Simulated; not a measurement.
**ScTl$_{2}$P$_{3}$: geometry relaxation (part 1 of 3)**

The run: geometry relaxation of ScTl$_{2}$P$_{3}$ (6 atoms in the cell). Method and program: DFT, PBEsol, plane waves, PAW, no spin polarisation.

The structure was built on a prototype by a generator; it need not be a known phase. Figures and captions count atoms from 1; the log counts them from 0 in places.

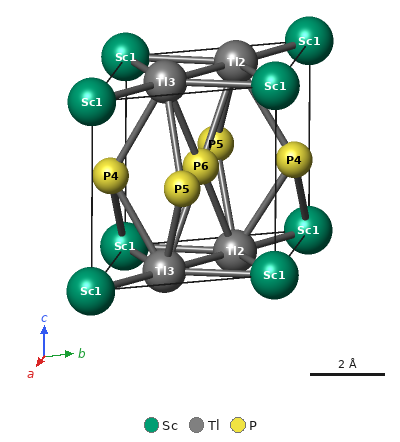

The starting structure (ball-and-stick view of the cell of the calculation, seen slightly off an axis; atoms are numbered from 1 in the order of the input). An atom can appear more than once, as a periodic image.

**Input file**
```yaml
crystal:
  lattice:
    - [5.2657695859, -0.0174913655, -0.0807281239]
    - [-2.6480327598, 4.61077673, 0.0451442449]
    - [-0.0800289284, 0.0054718733, 5.2662900443]
  atoms:
    - { symbol: Sc, position: [0.0099293721, -0.0020628336, 0.0005425595] }
    - { symbol: Tl, position: [0.3311723993, 0.6584880869, -0.0059736735] }
    - { symbol: Tl, position: [0.674224713, 0.3371403603, -0.0006015834] }
    - { symbol: P, position: [0.5039362855, 0.0098945926, 0.4888586827] }
    - { symbol: P, position: [0.0011797966, 0.4908052921, 0.4976857776] }
    - { symbol: P, position: [0.5091488832, 0.5023577391, 0.4977944071] }
kpoints:
  mp_grid: { grid: [6, 6, 4] }
hamiltonian:
  xc: pbesol
scf:
  occupations: { method: fermi_dirac, width: 0.05 }
relax:
  f_tol: 0.01
  cell: {}
  max_steps: 120
output:
  write_density: true
  write_potential: true
  elf: true
  volumetric_format: npy
```

Machine: 2 threads of Arm Neoverse V1, 24 GiB of memory available, shared host.

Run as:
```bash
dft run input.yaml --threads 2 --pin off --max-ram 2211MiB --backend cpu --events-out ev --progress --plain --runs-dir out
```

**What the program printed**
```
Engine: dft, aarch64-unknown-linux-gnu
Pseudopotentials: kind: paw
Pseudopotential: Sc, paw, valence charge 11, recommended cutoff 420 eV (normal), Sc.paw
Pseudopotential: Tl, paw, valence charge 13, recommended cutoff 420 eV (normal), Tl.paw
Pseudopotential: P, paw, valence charge 5, recommended cutoff 420 eV (normal), P.paw
Functional definition: PBEsol
  exchange = pbesol_x
  correlation = pbesol_c
Crystal: 6 atoms, lattice volume = 127.588 Å³
Basis set: ecut = 420 eV, 2501 PW (Γ), exchange–correlation on 72×72×72 points (8 copies of the dense FFT grid, shifted against one another)
Bands: 32, of which v1, the nominal top of the filled ones, is band 26 counted from 1 (25 counted from 0)
Symmetry: 1 space group operations
Space group: P1 (ITA 1), of the structure as read, at distance tolerance 5.0e-5 Å
k-points: 76 of 144 (time reversal used)
Non-local potential: Sc, projectors of the file, l = 0: 3, l = 1: 2, l = 2: 3, l = 3: 1
Non-local potential: Tl, projectors of the file, l = 0: 2, l = 1: 2, l = 2: 2, l = 3: 1
Non-local potential: P, projectors of the file, l = 0: 2, l = 1: 2, l = 2: 2
PAW form: soft (Blöchl's): semilocal exchange-correlation on the pseudo side does not see the compensation charge
PAW frozen core: Sc, regenerated for the run's functional, and the local potential with it (the file was generated under x = pbe(κ = 0.804, μ = 0.2195149727645171), c = pbe(β = 0.06672455060314922))
PAW frozen core: Tl, regenerated for the run's functional, and the local potential with it (the file was generated under x = pbe(κ = 0.804, μ = 0.2195149727645171), c = pbe(β = 0.06672455060314922))
PAW frozen core: P, regenerated for the run's functional, and the local potential with it (the file was generated under x = pbe(κ = 0.804, μ = 0.2195149727645171), c = pbe(β = 0.06672455060314922))
PAW one-centre angular grid: Sc, 590 points (default); XC on 64 Gauss nodes
PAW one-centre angular grid: Tl, 590 points (default); XC on 64 Gauss nodes
PAW one-centre angular grid: P, 110 points (default); XC on 64 Gauss nodes
Initial density: superposition of atomic densities (neutral atoms: chi_scale 0, normalization atom), corrected by the library's trained network
Initial wavefunctions: pseudopotential atomic-orbital guess
Functional: x = pbesol(κ = 0.804, μ = 0.12345679012345678), c = pbesol(β = 0.046)
SCF iter   1: F=—  HF=-26920.402838 eV  |F-HF|=—  |Δ(HF+E_count)|=         —  Δρ=5.87e-3  dr2=7.57e-2  ethr=1.77e-3  ⟨swp⟩=7.2  Hψ=11687  notcnv=0
preconditioner: auto → Kerker (q_TF=auto, 2.349 Å⁻¹)  [metal: Δε(μ)=0.025 eV  Ē_g=9.105 eV  σ=0.050 eV  W_gap=0.13  n_scr=20 (ndim 8)  ℏωp=21.8 eV  f_vac=0.001  D(μ)=3.34/eV (n_scr^D=20)]
SCF iter   2: F=—  HF=-26920.391425 eV  |F-HF|=—  |Δ(HF+E_count)|=   1.14e-2  Δρ=3.24e-3  dr2=2.73e-2  ethr=1.45e-4  ⟨swp⟩=2.0  Hψ=3454  notcnv=0
SCF iter   3: F=—  HF=-26920.386584 eV  |F-HF|=—  |Δ(HF+E_count)|=   4.84e-3  Δρ=5.25e-4  dr2=8.25e-4  ethr=5.25e-5  ⟨swp⟩=2.6  Hψ=3553  notcnv=0
SCF iter   4: F=—  HF=-26920.386416 eV  |F-HF|=—  |Δ(HF+E_count)|=   1.68e-4  Δρ=2.04e-4  dr2=1.83e-4  ethr=1.59e-6  ⟨swp⟩=2.3  Hψ=3505  notcnv=0
SCF iter   5: F=—  HF=-26920.386383 eV  |F-HF|=—  |Δ(HF+E_count)|=   3.34e-5  Δρ=8.10e-5  dr2=2.38e-5  ethr=3.52e-7  ⟨swp⟩=2.2  Hψ=3216  notcnv=0
SCF iter   6: F=—  HF=-26920.386357 eV  |F-HF|=—  |Δ(HF+E_count)|=   2.63e-5  Δρ=2.46e-5  dr2=1.50e-6  ethr=4.58e-8  ⟨swp⟩=2.0  Hψ=3177  notcnv=0
SCF iter   7: F=—  HF=-26920.386357 eV  |F-HF|=—  |Δ(HF+E_count)|=   3.20e-7  Δρ=9.27e-6  dr2=2.04e-7  ethr=2.89e-9  ⟨swp⟩=2.3  Hψ=3598  notcnv=0
SCF iter   8: F=-26920.386357 eV  HF=-26920.386357 eV  |F-HF|=1.34e-9  |Δ(HF+E_count)|=   6.21e-8  Δρ=1.67e-6  dr2=3.31e-9  ethr=1.92e-10  ⟨swp⟩=8.4  Hψ=14979  notcnv=0
SCF 1 converged in 8 iterations: F = -26920.386357 eV  dr2 = 3.31e-9
  greatest PAW one-centre occupation: 0.998 electrons in one spin orbital (limit 2), on the Sc atom at site 0 (counted from 0), in its partial waves of l = 0
relax step   1: F+E_penalty+E_count = -26920.38635693 eV  Δ(F+E_penalty+E_count) = +0.000e0 eV  max|allowed force component| = 2.695e-1 eV/Å  Δτ_max = 0.0000 Å  P = +0.996 GPa  Ω = 127.588 Å³  (8 SCF iters, dr2 threshold 1.00e-7 eV, accepted)
Crystal: 6 atoms, lattice volume = 129.774 Å³
Basis set: ecut = 420 eV, 2529 PW (Γ), exchange–correlation on 72×72×72 points (8 copies of the dense FFT grid, shifted against one another)
Initial density: handed on by an earlier stage of this run
Initial wavefunctions: those handed on with the density
iter 1 solved again at ethr=5.20e-5 eV; its pass at ethr=3.10e-3 eV (dr2=2.70e-2 eV) is discarded
SCF iter   1: F=—  HF=-26920.419511 eV  |F-HF|=—  |Δ(HF+E_count)|=         —  Δρ=3.89e-3  dr2=2.70e-2  ethr=5.20e-5  ⟨swp⟩=2.0  Hψ=13870  notcnv=0
preconditioner: auto → Kerker (q_TF=auto, 2.343 Å⁻¹)  [metal: Δε(μ)=0.020 eV  Ē_g=9.060 eV  σ=0.050 eV  W_gap=0.10  n_scr=20 (ndim 8)  ℏωp=21.6 eV  f_vac=0.001  D(μ)=3.49/eV (n_scr^D=20)]
SCF iter   2: F=—  HF=-26920.415882 eV  |F-HF|=—  |Δ(HF+E_count)|=   3.63e-3  Δρ=2.08e-3  dr2=8.56e-3  ethr=5.20e-5  ⟨swp⟩=1.2  Hψ=2453  notcnv=0
SCF iter   3: F=—  HF=-26920.414366 eV  |F-HF|=—  |Δ(HF+E_count)|=   1.52e-3  Δρ=3.32e-4  dr2=2.26e-4  ethr=1.65e-5  ⟨swp⟩=2.5  Hψ=3777  notcnv=0
SCF iter   4: F=—  HF=-26920.414336 eV  |F-HF|=—  |Δ(HF+E_count)|=   2.97e-5  Δρ=7.68e-5  dr2=1.31e-5  ethr=4.34e-7  ⟨swp⟩=2.7  Hψ=4104  notcnv=0
SCF iter   5: F=—  HF=-26920.414335 eV  |F-HF|=—  |Δ(HF+E_count)|=   1.17e-6  Δρ=2.62e-5  dr2=1.91e-6  ethr=2.51e-8  ⟨swp⟩=2.1  Hψ=4239  notcnv=0
SCF iter   6: F=-26920.414335 eV  HF=-26920.414335 eV  |F-HF|=5.34e-8  |Δ(HF+E_count)|=   1.62e-7  Δρ=8.95e-6  dr2=2.27e-7  ethr=1.15e-9  ⟨swp⟩=9.9  Hψ=16628  notcnv=0
SCF 2 converged in 6 iterations: F = -26920.414335 eV  dr2 = 2.27e-7
relax step   2: F+E_penalty+E_count = -26920.41433464 eV  Δ(F+E_penalty+E_count) = -2.798e-2 eV  max|allowed force component| = 2.432e-1 eV/Å  Δτ_max = 0.0795 Å  P = -0.281 GPa  Ω = 129.774 Å³  energy of the carried Pulay correction = -5.347e-4 eV  (6 SCF iters, dr2 threshold 6.00e-7 eV, accepted)
[... from here on the SCF iterations and repeated set-up lines of each step are left out, up to the last step ...]
SCF 3 converged in 7 iterations: F = -26920.548033 eV  dr2 = 7.65e-8
relax step   3: F+E_penalty+E_count = -26920.54803337 eV  Δ(F+E_penalty+E_count) = -1.337e-1 eV  max|allowed force component| = 8.332e-1 eV/Å  Δτ_max = 0.1949 Å  P = -0.647 GPa  Ω = 130.310 Å³  energy of the carried Pulay correction = -6.644e-4 eV  (7 SCF iters, dr2 threshold 6.00e-7 eV, accepted)
SCF 4 converged in 7 iterations: F = -26920.846283 eV  dr2 = 6.19e-8
relax step   4: F+E_penalty+E_count = -26920.84628336 eV  Δ(F+E_penalty+E_count) = -2.982e-1 eV  max|allowed force component| = 1.392e0 eV/Å  Δτ_max = 0.1919 Å  P = -0.716 GPa  Ω = 130.186 Å³  energy of the carried Pulay correction = -6.344e-4 eV  (7 SCF iters, dr2 threshold 6.00e-7 eV, accepted)
SCF 5 converged in 7 iterations: F = -26921.270232 eV  dr2 = 2.77e-7
relax step   5: F+E_penalty+E_count = -26921.27023218 eV  Δ(F+E_penalty+E_count) = -4.239e-1 eV  max|allowed force component| = 1.651e0 eV/Å  Δτ_max = 0.1936 Å  P = -0.760 GPa  Ω = 130.057 Å³  energy of the carried Pulay correction = -6.031e-4 eV  (7 SCF iters, dr2 threshold 6.00e-7 eV, accepted)
SCF 6 converged in 7 iterations: F = -26921.752935 eV  dr2 = 4.03e-7
relax step   6: F+E_penalty+E_count = -26921.75293506 eV  Δ(F+E_penalty+E_count) = -4.827e-1 eV  max|allowed force component| = 1.568e0 eV/Å  Δτ_max = 0.1946 Å  P = -0.274 GPa  Ω = 129.475 Å³  energy of the carried Pulay correction = -4.621e-4 eV  (7 SCF iters, dr2 threshold 6.00e-7 eV, accepted)
SCF 7 converged in 8 iterations: F = -26922.171983 eV  dr2 = 8.35e-8
relax step   7: F+E_penalty+E_count = -26922.17198264 eV  Δ(F+E_penalty+E_count) = -4.190e-1 eV  max|allowed force component| = 1.170e0 eV/Å  Δτ_max = 0.1936 Å  P = +0.435 GPa  Ω = 129.348 Å³  energy of the carried Pulay correction = -4.312e-4 eV  (8 SCF iters, dr2 threshold 6.00e-7 eV, accepted)
SCF 8 converged in 8 iterations: F = -26922.529526 eV  dr2 = 8.96e-8
relax step   8: F+E_penalty+E_count = -26922.52952572 eV  Δ(F+E_penalty+E_count) = -3.575e-1 eV  max|allowed force component| = 7.687e-1 eV/Å  Δτ_max = 0.1950 Å  P = +0.660 GPa  Ω = 130.158 Å³  energy of the carried Pulay correction = -6.275e-4 eV  (8 SCF iters, dr2 threshold 6.00e-7 eV, accepted)
SCF 9 converged in 8 iterations: F = -26922.835479 eV  dr2 = 6.27e-8
relax step   9: F+E_penalty+E_count = -26922.83547896 eV  Δ(F+E_penalty+E_count) = -3.060e-1 eV  max|allowed force component| = 5.244e-1 eV/Å  Δτ_max = 0.1950 Å  P = +0.644 GPa  Ω = 131.171 Å³  energy of the carried Pulay correction = -8.715e-4 eV  (8 SCF iters, dr2 threshold 6.00e-7 eV, accepted)
SCF 10 converged in 8 iterations: F = -26923.092751 eV  dr2 = 4.78e-8
relax step  10: F+E_penalty+E_count = -26923.09275126 eV  Δ(F+E_penalty+E_count) = -2.573e-1 eV  max|allowed force component| = 3.689e-1 eV/Å  Δτ_max = 0.2000 Å  P = +0.285 GPa  Ω = 135.257 Å³  energy of the carried Pulay correction = -1.836e-3 eV  (8 SCF iters, dr2 threshold 6.00e-7 eV, accepted)
SCF 11 converged in 8 iterations: F = -26923.166650 eV  dr2 = 5.73e-8
relax step  11: F+E_penalty+E_count = -26923.16665017 eV  Δ(F+E_penalty+E_count) = -7.390e-2 eV  max|allowed force component| = 6.904e-1 eV/Å  Δτ_max = 0.1949 Å  P = +1.897 GPa  Ω = 138.014 Å³  energy of the carried Pulay correction = -2.471e-3 eV  (8 SCF iters, dr2 threshold 6.00e-7 eV, accepted)
SCF 12 converged in 7 iterations: F = -26923.255695 eV  dr2 = 7.94e-8
relax step  12: F+E_penalty+E_count = -26923.25569543 eV  Δ(F+E_penalty+E_count) = -8.905e-2 eV  max|allowed force component| = 1.995e-1 eV/Å  Δτ_max = 0.0463 Å  P = +0.175 GPa  Ω = 140.459 Å³  energy of the carried Pulay correction = -3.023e-3 eV  (7 SCF iters, dr2 threshold 6.00e-7 eV, accepted)
SCF 13 converged in 8 iterations: F = -26923.334055 eV  dr2 = 8.45e-8
relax step  13: F+E_penalty+E_count = -26923.33405532 eV  Δ(F+E_penalty+E_count) = -7.836e-2 eV  max|allowed force component| = 1.580e-1 eV/Å  Δτ_max = 0.2000 Å  P = +0.031 GPa  Ω = 142.257 Å³  energy of the carried Pulay correction = -3.422e-3 eV  (8 SCF iters, dr2 threshold 6.00e-7 eV, accepted)
SCF 14 converged in 7 iterations: F = -26923.361278 eV  dr2 = 2.07e-7
relax step  14: F+E_penalty+E_count = -26923.36127815 eV  Δ(F+E_penalty+E_count) = -2.722e-2 eV  max|allowed force component| = 2.963e-1 eV/Å  Δτ_max = 0.1703 Å  P = -0.646 GPa  Ω = 145.451 Å³  energy of the carried Pulay correction = -4.118e-3 eV  (7 SCF iters, dr2 threshold 6.00e-7 eV, accepted)
SCF 15 converged in 8 iterations: F = -26923.371007 eV  dr2 = 8.97e-8
relax step  15: F+E_penalty+E_count = -26923.37100736 eV  Δ(F+E_penalty+E_count) = -9.729e-3 eV  max|allowed force component| = 2.477e-1 eV/Å  Δτ_max = 0.1742 Å  P = -0.035 GPa  Ω = 143.930 Å³  energy of the carried Pulay correction = -3.789e-3 eV  (8 SCF iters, dr2 threshold 6.00e-7 eV, accepted)
SCF 16 converged in 7 iterations: F = -26923.396629 eV  dr2 = 9.80e-8
relax step  16: F+E_penalty+E_count = -26923.39662908 eV  Δ(F+E_penalty+E_count) = -2.562e-2 eV  max|allowed force component| = 9.008e-2 eV/Å  Δτ_max = 0.0490 Å  P = +0.381 GPa  Ω = 142.168 Å³  energy of the carried Pulay correction = -3.402e-3 eV  (7 SCF iters, dr2 threshold 6.00e-7 eV, accepted)
SCF 17 converged in 6 iterations: F = -26923.404914 eV  dr2 = 3.23e-7
relax step  17: F+E_penalty+E_count = -26923.40491381 eV  Δ(F+E_penalty+E_count) = -8.285e-3 eV  max|allowed force component| = 1.081e-1 eV/Å  Δτ_max = 0.0230 Å  P = +0.076 GPa  Ω = 143.006 Å³  energy of the carried Pulay correction = -3.587e-3 eV  (6 SCF iters, dr2 threshold 6.00e-7 eV, accepted)
SCF 18 converged in 8 iterations: F = -26923.521046 eV  dr2 = 2.44e-7
relax step  18: F+E_penalty+E_count = -26923.52104579 eV  Δ(F+E_penalty+E_count) = -1.161e-1 eV  max|allowed force component| = 5.922e-1 eV/Å  Δτ_max = 0.2000 Å  P = -1.041 GPa  Ω = 144.741 Å³  energy of the carried Pulay correction = -3.965e-3 eV  (8 SCF iters, dr2 threshold 6.00e-7 eV, accepted)
SCF 19 converged in 7 iterations: F = -26923.829995 eV  dr2 = 5.38e-7
relax step  19: F+E_penalty+E_count = -26923.82999538 eV  Δ(F+E_penalty+E_count) = -3.089e-1 eV  max|allowed force component| = 1.532e0 eV/Å  Δτ_max = 0.1945 Å  P = -1.123 GPa  Ω = 142.543 Å³  energy of the carried Pulay correction = -3.485e-3 eV  (7 SCF iters, dr2 threshold 6.00e-7 eV, accepted)
SCF 20 converged in 7 iterations: F = -26924.292236 eV  dr2 = 4.49e-7
relax step  20: F+E_penalty+E_count = -26924.29223555 eV  Δ(F+E_penalty+E_count) = -4.622e-1 eV  max|allowed force component| = 5.133e-1 eV/Å  Δτ_max = 0.1958 Å  P = -0.015 GPa  Ω = 138.515 Å³  energy of the carried Pulay correction = -2.585e-3 eV  (7 SCF iters, dr2 threshold 6.00e-7 eV, accepted)
SCF 21 converged in 8 iterations: F = -26924.074914 eV  dr2 = 7.42e-8
relax step  21: F+E_penalty+E_count = -26924.07491387 eV  Δ(F+E_penalty+E_count) = +2.173e-1 eV  max|allowed force component| = 1.861e0 eV/Å  Δτ_max = 0.1946 Å  P = +0.823 GPa  Ω = 138.423 Å³  energy of the carried Pulay correction = -2.564e-3 eV  (8 SCF iters, dr2 threshold 6.00e-7 eV, rejected (line search))
SCF 22 converged in 12 iterations: F = -26924.391354 eV  dr2 = 2.72e-11
relax step  22: F+E_penalty+E_count = -26924.39135423 eV  Δ(F+E_penalty+E_count) = -9.912e-2 eV  max|allowed force component| = 2.974e-1 eV/Å  Δτ_max = 0.0973 Å  P = -0.252 GPa  Ω = 137.613 Å³  energy of the carried Pulay correction = -2.379e-3 eV  (12 SCF iters, accepted)
SCF 23 converged in 6 iterations: F = -26924.424188 eV  dr2 = 5.73e-7
relax step  23: F+E_penalty+E_count = -26924.42418799 eV  Δ(F+E_penalty+E_count) = -3.283e-2 eV  max|allowed force component| = 6.502e-2 eV/Å  Δτ_max = 0.0742 Å  P = -0.046 GPa  Ω = 136.371 Å³  energy of the carried Pulay correction = -2.094e-3 eV  (6 SCF iters, dr2 threshold 6.00e-7 eV, accepted)
SCF 24 converged in 7 iterations: F = -26924.430672 eV  dr2 = 3.61e-8
relax step  24: F+E_penalty+E_count = -26924.43067220 eV  Δ(F+E_penalty+E_count) = -6.484e-3 eV  max|allowed force component| = 3.242e-2 eV/Å  Δτ_max = 0.0458 Å  P = +0.078 GPa  Ω = 135.712 Å³  energy of the carried Pulay correction = -1.942e-3 eV  (7 SCF iters, dr2 threshold 2.64e-7 eV, accepted)
SCF 25 converged in 6 iterations: F = -26924.431971 eV  dr2 = 6.30e-8
relax step  25: F+E_penalty+E_count = -26924.43197069 eV  Δ(F+E_penalty+E_count) = -1.298e-3 eV  max|allowed force component| = 1.362e-2 eV/Å  Δτ_max = 0.0285 Å  P = -0.063 GPa  Ω = 135.829 Å³  energy of the carried Pulay correction = -1.969e-3 eV  (6 SCF iters, dr2 threshold 6.57e-8 eV, accepted)
SCF 26 converged in 6 iterations: F = -26924.432145 eV  dr2 = 9.35e-9
relax step  26: F+E_penalty+E_count = -26924.43214537 eV  Δ(F+E_penalty+E_count) = -1.747e-4 eV  max|allowed force component| = 4.660e-3 eV/Å  Δτ_max = 0.0064 Å  P = +0.016 GPa  Ω = 135.734 Å³  energy of the carried Pulay correction = -1.947e-3 eV  (6 SCF iters, dr2 threshold 4.75e-8 eV, accepted)
SCF 27 converged in 7 iterations: F = -26924.463533 eV  dr2 = 4.00e-11
relax step  27: F+E_penalty+E_count = -26924.46353323 eV  Δ(F+E_penalty+E_count) = -3.139e-2 eV  max|allowed force component| = 5.036e-3 eV/Å  Δτ_max = 0.0000 Å  P = +0.353 GPa  Ω = 135.734 Å³  stress off target by 9.46e-1 GPa  SCF on the basis re-selected at this cell (its energy is not comparable with the rows above)  (7 SCF iters)
SCF 28 converged in 6 iterations: F = -26924.466153 eV  dr2 = 9.91e-8
relax step  28: F+E_penalty+E_count = -26924.46615305 eV  Δ(F+E_penalty+E_count) = -2.620e-3 eV  max|allowed force component| = 2.447e-2 eV/Å  Δτ_max = 0.0057 Å  P = +0.032 GPa  Ω = 136.287 Å³  energy of the carried Pulay correction = -1.206e-4 eV  (6 SCF iters, dr2 threshold 6.00e-7 eV, accepted)
SCF 29 converged in 6 iterations: F = -26924.466456 eV  dr2 = 2.10e-8
relax step  29: F+E_penalty+E_count = -26924.46645564 eV  Δ(F+E_penalty+E_count) = -3.026e-4 eV  max|allowed force component| = 1.980e-2 eV/Å  Δτ_max = 0.0143 Å  P = +0.018 GPa  Ω = 136.221 Å³  energy of the carried Pulay correction = -1.081e-4 eV  (6 SCF iters, dr2 threshold 5.15e-8 eV, accepted)
SCF 30 converged in 5 iterations: F = -26924.466562 eV  dr2 = 1.76e-8
relax step  30: F+E_penalty+E_count = -26924.46656155 eV  Δ(F+E_penalty+E_count) = -1.059e-4 eV  max|allowed force component| = 6.520e-4 eV/Å  Δτ_max = 0.0046 Å  P = -0.012 GPa  Ω = 136.267 Å³  energy of the carried Pulay correction = -1.175e-4 eV  (5 SCF iters, dr2 threshold 2.45e-8 eV, accepted)
iter 1 solved again at ethr=2.15e-7 eV; its pass at ethr=3.10e-3 eV (dr2=1.12e-4 eV) is discarded
SCF iter   1: F=—  HF=-26924.466705 eV  |F-HF|=—  |Δ(HF+E_count)|=         —  Δρ=1.55e-5  dr2=5.88e-8  ethr=2.15e-7  ⟨swp⟩=4.6  Hψ=18951  notcnv=0
eigensolver tolerance schedule: the retry pair's looser diagonalisation over-reported the residual by 1900.91 of it (diagonalisation noise at 0.15 of the residual, at the tolerance the schedule requests for it); recorded, not acted on — ethr = c·dr2/N_el stays at c = 1.0e-1
preconditioner: auto → Kerker (q_TF=auto, 2.324 Å⁻¹)  [metal: Δε(μ)=0.049 eV  Ē_g=9.700 eV  σ=0.050 eV  W_gap=0.23  n_scr=28 (ndim 8)  ℏωp=21.1 eV  f_vac=0.003  D(μ)=1.41/eV (n_scr^D=6)]
SCF iter   2: F=—  HF=-26924.466702 eV  |F-HF|=—  |Δ(HF+E_count)|=   2.12e-6  Δρ=8.10e-6  dr2=1.70e-8  ethr=1.13e-10  ⟨swp⟩=3.8  Hψ=5394  notcnv=0
SCF iter   3: F=—  HF=-26924.466702 eV  |F-HF|=—  |Δ(HF+E_count)|=   4.94e-8  Δρ=1.30e-6  dr2=2.25e-9  ethr=3.28e-11  ⟨swp⟩=2.9  Hψ=4264  notcnv=0
SCF iter   4: F=—  HF=-26924.466702 eV  |F-HF|=—  |Δ(HF+E_count)|=  5.31e-10  Δρ=4.92e-7  dr2=5.74e-10  ethr=4.34e-12  ⟨swp⟩=2.8  Hψ=4188  notcnv=0
SCF iter   5: F=—  HF=-26924.466702 eV  |F-HF|=—  |Δ(HF+E_count)|=  2.18e-11  Δρ=2.39e-7  dr2=1.53e-10  ethr=1.10e-12  ⟨swp⟩=2.5  Hψ=3872  notcnv=0
SCF iter   6: F=-26924.466702 eV  HF=-26924.466702 eV  |F-HF|=7.28e-12  |Δ(HF+E_count)|=    0.00e0  Δρ=6.69e-8  dr2=1.27e-11  ethr=1.00e-12  ⟨swp⟩=8.9  Hψ=13080  notcnv=0
SCF 31 converged in 6 iterations: F = -26924.466702 eV  dr2 = 1.27e-11
relax step  31: F+E_penalty+E_count = -26924.46670245 eV  Δ(F+E_penalty+E_count) = -1.409e-4 eV  max|allowed force component| = 6.799e-4 eV/Å  Δτ_max = 0.0000 Å  P = -0.012 GPa  Ω = 136.267 Å³  stress off target by 2.60e-2 GPa  SCF on the basis re-selected at this cell (its energy is not comparable with the rows above)  (6 SCF iters)
```
